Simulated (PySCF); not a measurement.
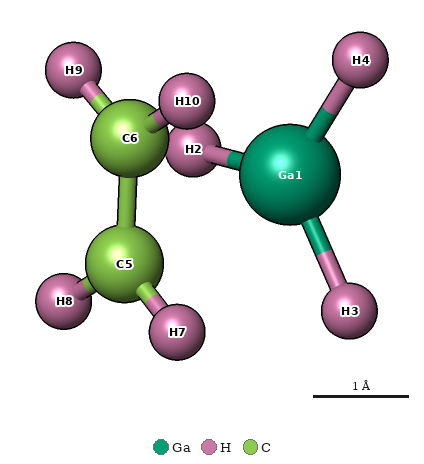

Fig. 1: The structure (ball-and-stick view, seen at a tilt; atoms are numbered from 1 in the order of the input). Sticks mark near contacts.

C2H7Ga: interaction-energy calculation

The run: interaction-energy calculation of C2H7Ga. Method and program: wB97M-D3(BJ)/def2-TZVPD interaction energy, counterpoise and uncorrected, gas phase (PySCF 2.14.0).

The geometry comes from this level: PBE0-D3(BJ)/def2-SVPD.

**Input file**
```
{"job": {"kind": "inter", "xc": "wB97M-D3(BJ)", "basis": "def2-TZVPD", "pairs": false}, "charge": 0, "multiplicity": 1, "parts": [{"atoms": "0-3", "charge": 0, "multiplicity": 1}, {"atoms": "4-9", "charge": 0, "multiplicity": 1}]}
Ga     0.409822    -0.228324     0.944380
H     -0.894961     0.620170     1.164435
H      0.294324    -1.680855     0.349139
H      1.806659     0.491100     0.866857
C      0.257199    -1.490396     3.177230
C      1.010509    -0.406641     3.436958
H      0.711351    -2.460928     2.970684
H     -0.833708    -1.448027     3.212330
H      0.556478     0.553674     3.691739
H      2.100357    -0.461063     3.450163
```

The first line tells a small driver script what to run in PySCF; the rest is the geometry in Å.

Launch command:
```bash
OMP_NUM_THREADS=1 python <driver script> task.json out
```

**Log**
```
part 1, own basis, geometry of the cluster
coarse grid: 14832 points
cycle   1  E = -1926.6082101958  dE = -7.012e-01  |g| = 6.141e-01  |ddm| = 1.351e+00
cycle   2  E = -1926.6069624676  dE =  1.248e-03  |g| = 6.998e-01  |ddm| = 6.113e-01
cycle   3  E = -1926.6418105593  dE = -3.485e-02  |g| = 1.423e-02  |ddm| = 3.030e-01
cycle   4  E = -1926.6419430600  dE = -1.325e-04  |g| = 6.522e-03  |ddm| = 3.650e-02
cycle   5  E = -1926.6419552606  dE = -1.220e-05  |g| = 7.398e-04  |ddm| = 1.144e-02
cycle   6  E = -1926.6419555052  dE = -2.447e-07  |g| = 1.202e-04  |ddm| = 1.481e-03
final grid: 29408 points
cycle   7  E = -1926.6419754314  dE = -1.132e-08  |g| = 8.085e-05  |ddm| = 4.373e-04
cycle   8  E = -1926.6419754322  dE = -8.597e-10  |g| = 8.945e-05  |ddm| = 1.035e-04
cycle   9  E = -1926.6419754328  dE = -6.048e-10  |g| = 8.047e-06  |ddm| = 4.207e-05
converged SCF energy = -1926.6419754328

part 2, own basis, geometry of the cluster
coarse grid: 20248 points
cycle   1  E = -78.6234397850  dE =  1.089e-02  |g| = 1.514e-01  |ddm| = 1.585e+00
cycle   2  E = -78.6287911079  dE = -5.351e-03  |g| = 7.896e-02  |ddm| = 2.402e-01
cycle   3  E = -78.6303210374  dE = -1.530e-03  |g| = 1.526e-02  |ddm| = 7.809e-02
cycle   4  E = -78.6304016549  dE = -8.062e-05  |g| = 1.747e-03  |ddm| = 2.520e-02
cycle   5  E = -78.6304034849  dE = -1.830e-06  |g| = 3.652e-04  |ddm| = 4.123e-03
final grid: 43904 points
cycle   6  E = -78.6303972568  dE = -1.258e-07  |g| = 1.321e-04  |ddm| = 3.596e-03
cycle   7  E = -78.6303972707  dE = -1.396e-08  |g| = 6.185e-05  |ddm| = 6.893e-04
cycle   8  E = -78.6303972726  dE = -1.824e-09  |g| = 2.776e-05  |ddm| = 1.947e-04
cycle   9  E = -78.6303972730  dE = -4.285e-10  |g| = 3.872e-06  |ddm| = 1.025e-04
converged SCF energy = -78.6303972730

part 1, own basis, relaxed alone
coarse grid: 14832 points
cycle   1  E = -1926.6110954386  dE = -6.999e-01  |g| = 6.138e-01  |ddm| = 1.345e+00
cycle   2  E = -1926.6095200423  dE =  1.575e-03  |g| = 7.003e-01  |ddm| = 6.390e-01
cycle   3  E = -1926.6443646336  dE = -3.484e-02  |g| = 1.376e-02  |ddm| = 3.135e-01
cycle   4  E = -1926.6444925768  dE = -1.279e-04  |g| = 6.483e-03  |ddm| = 3.922e-02
cycle   5  E = -1926.6445035478  dE = -1.097e-05  |g| = 8.254e-04  |ddm| = 1.119e-02
cycle   6  E = -1926.6445037489  dE = -2.012e-07  |g| = 7.219e-05  |ddm| = 1.321e-03
final grid: 29408 points
cycle   7  E = -1926.6445183851  dE = -8.606e-09  |g| = 2.705e-05  |ddm| = 4.031e-04
cycle   8  E = -1926.6445183858  dE = -6.662e-10  |g| = 1.027e-05  |ddm| = 8.087e-05
converged SCF energy = -1926.6445183858

part 2, own basis, relaxed alone
coarse grid: 20248 points
cycle   1  E = -78.6236379680  dE =  3.226e-02  |g| = 1.578e-01  |ddm| = 1.594e+00
cycle   2  E = -78.6291724315  dE = -5.534e-03  |g| = 8.449e-02  |ddm| = 2.542e-01
cycle   3  E = -78.6309180370  dE = -1.746e-03  |g| = 1.506e-02  |ddm| = 8.212e-02
cycle   4  E = -78.6309969372  dE = -7.890e-05  |g| = 1.738e-03  |ddm| = 2.535e-02
cycle   5  E = -78.6309987427  dE = -1.805e-06  |g| = 3.612e-04  |ddm| = 3.925e-03
final grid: 43904 points
cycle   6  E = -78.6309986447  dE = -1.272e-07  |g| = 1.340e-04  |ddm| = 4.816e-03
cycle   7  E = -78.6309986590  dE = -1.423e-08  |g| = 6.368e-05  |ddm| = 8.903e-04
cycle   8  E = -78.6309986609  dE = -1.876e-09  |g| = 2.755e-05  |ddm| = 2.136e-04
cycle   9  E = -78.6309986613  dE = -4.420e-10  |g| = 1.188e-06  |ddm| = 1.150e-04
converged SCF energy = -78.6309986613

cluster
final grid: 73312 points
cycle   1  E = -2005.2839910123  dE = -2.610e-02  |g| = 6.884e-02  |ddm| = 1.175e+00
cycle   2  E = -2005.2870593785  dE = -3.068e-03  |g| = 2.706e-02  |ddm| = 2.082e-01
cycle   3  E = -2005.2875052802  dE = -4.459e-04  |g| = 1.229e-02  |ddm| = 6.697e-02
cycle   4  E = -2005.2876192459  dE = -1.140e-04  |g| = 7.078e-03  |ddm| = 3.919e-02
cycle   5  E = -2005.2876269338  dE = -7.688e-06  |g| = 8.008e-04  |ddm| = 1.276e-02
cycle   6  E = -2005.2876274311  dE = -4.973e-07  |g| = 2.389e-04  |ddm| = 5.591e-03
cycle   7  E = -2005.2876274538  dE = -2.270e-08  |g| = 6.582e-05  |ddm| = 5.935e-04
cycle   8  E = -2005.2876274566  dE = -2.828e-09  |g| = 1.109e-05  |ddm| = 3.138e-04
cycle   9  E = -2005.2876274567  dE = -1.132e-10  |g| = 2.229e-06  |ddm| = 8.017e-05
converged SCF energy = -2005.2876274567

part 1 in the basis of the cluster
final grid: 73312 points
cycle   1  E = -1926.6423012594  dE = -3.285e-04  |g| = 2.654e-03  |ddm| = 8.823e-01
cycle   2  E = -1926.6423030232  dE = -1.764e-06  |g| = 1.298e-03  |ddm| = 8.781e-02
cycle   3  E = -1926.6423031222  dE = -9.900e-08  |g| = 8.278e-04  |ddm| = 8.964e-03
cycle   4  E = -1926.6423031742  dE = -5.203e-08  |g| = 2.015e-05  |ddm| = 4.354e-03
cycle   5  E = -1926.6423031745  dE = -2.467e-10  |g| = 2.980e-06  |ddm| = 6.212e-04
converged SCF energy = -1926.6423031745

part 2 in the basis of the cluster
final grid: 73312 points
cycle   1  E = -78.6305118868  dE = -1.145e-04  |g| = 2.179e-03  |ddm| = 3.120e-01
cycle   2  E = -78.6305163187  dE = -4.432e-06  |g| = 4.921e-04  |ddm| = 3.674e-02
cycle   3  E = -78.6305166227  dE = -3.040e-07  |g| = 1.352e-04  |ddm| = 6.877e-03
cycle   4  E = -78.6305166298  dE = -7.145e-09  |g| = 3.665e-05  |ddm| = 2.521e-04
cycle   5  E = -78.6305166308  dE = -9.900e-10  |g| = 5.248e-06  |ddm| = 1.780e-04
converged SCF energy = -78.6305166308

Interaction energy (kcal/mol)
  counterpoise      -11.429
  uncorrected       -11.711
  dispersion part    -2.137
  deformation         1.976
  binding            -9.452

Decomposition of the uncorrected value (kcal/mol)
  electrostatic     -27.520
  Pauli              36.604
  orbital           -18.658
  dispersion         -2.137

Charge of each part in the cluster: -0.080 0.080
```

**Results in brief**

| quantity | value |
| --- | --- |
| outcome | converged |
| total energy | −2005.296602 hartree |
| interaction energy, counterpoise-corrected | −11.43 kcal/mol |
| HOMO | −10.31 eV |
| LUMO | 0.82 eV |
| dipole moment | 2.51 D |
| hardware | 1 CPU thread, shared host |
| wall time | 45 s |
| peak memory | 0.64 GiB |

Hardware: one thread of Arm Neoverse V1. The machine was shared with other jobs.
